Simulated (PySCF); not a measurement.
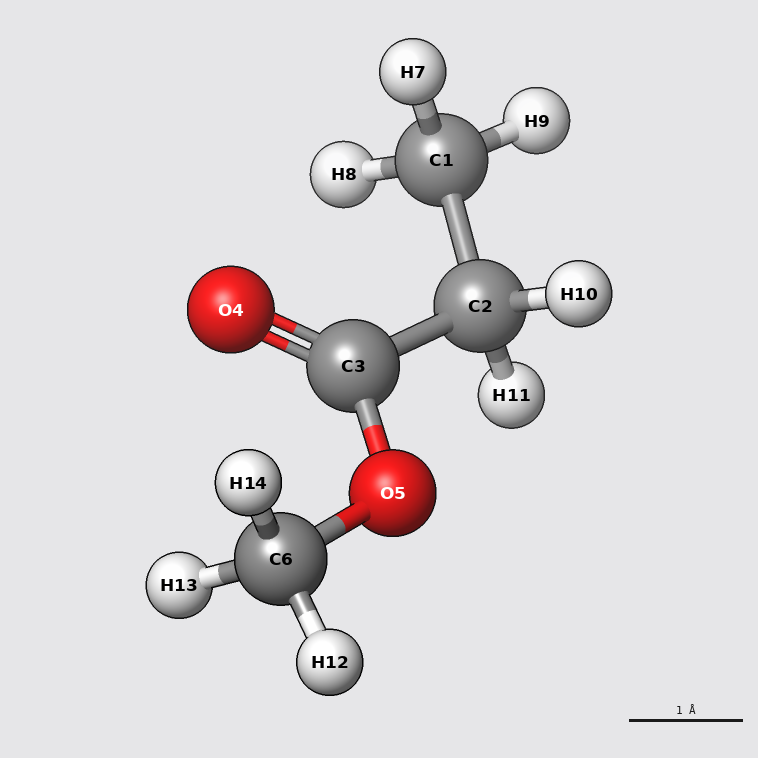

Orthographic view with a scale bar. The geometry was computed by an optimisation with PBE0-D3(BJ)/def2-SVP. No frequency run is at hand to confirm it as a minimum.

Write Cartesian coordinates in Å in the frame of the picture: x to the right, y up, z towards the viewer, origin at the mean of the atomic positions.

```xyz
14
C4H8O2
C    0.55   1.74  -1.39
C    0.89   0.44  -0.69
C   -0.24  -0.09   0.15
O   -1.33   0.41   0.26
O    0.11  -1.22   0.78
C   -0.88  -1.81   1.60
H    0.29   2.53  -0.67
H   -0.32   1.61  -2.05
H    1.39   2.09  -2.00
H    1.77   0.55  -0.03
H    1.17  -0.35  -1.40
H   -0.45  -2.73   2.00
H   -1.79  -2.04   1.01
H   -1.17  -1.13   2.41
```

The PBE0-D3(BJ)/def2-SVP geometry optimisation behind this (14 atoms in its input) took 37 s of wall time on one thread of Arm Neoverse V1, with a peak memory of 0.51 GiB. The host was shared with other jobs, which can slow a run.
